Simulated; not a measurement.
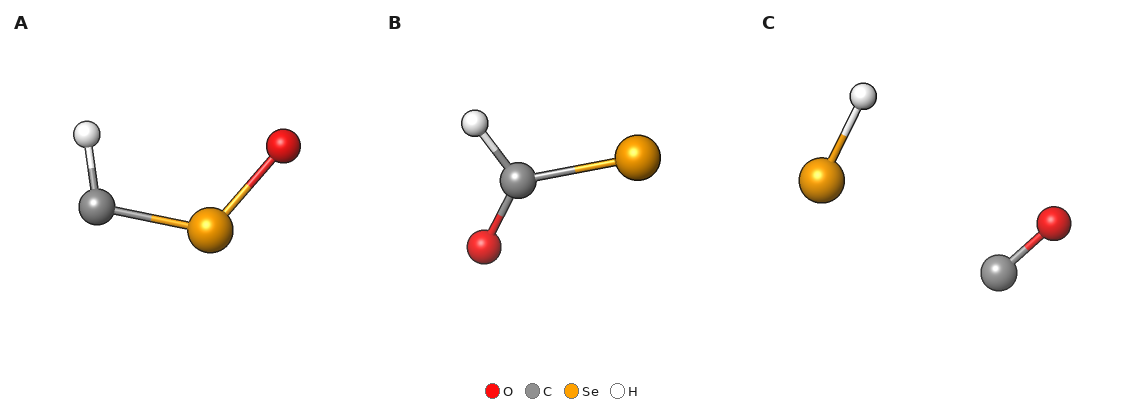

3 stationary structures of one formula. Charge −1, singlet. Geometries: PBE0-D4/def2-TZVPD. Electronic energies: RHF-CCSD(T) (frozen core)/def2-TZVPPD, without zero-point energy. No frequency run is at hand to confirm each as a minimum.

Which structure is the most stable?

B is lowest (Cs); C lies 10.9 kcal/mol above it (Cs), A lies 72.9 kcal/mol above it (Cs).

Timing: 3 timed runs behind this (CCSD(T)/def2-TZVPPD; inputs of 4 atoms) took 13 to 33 s of wall time each, on 2 threads of Arm Neoverse V2. The hosts were shared with other jobs. The program was a development build.
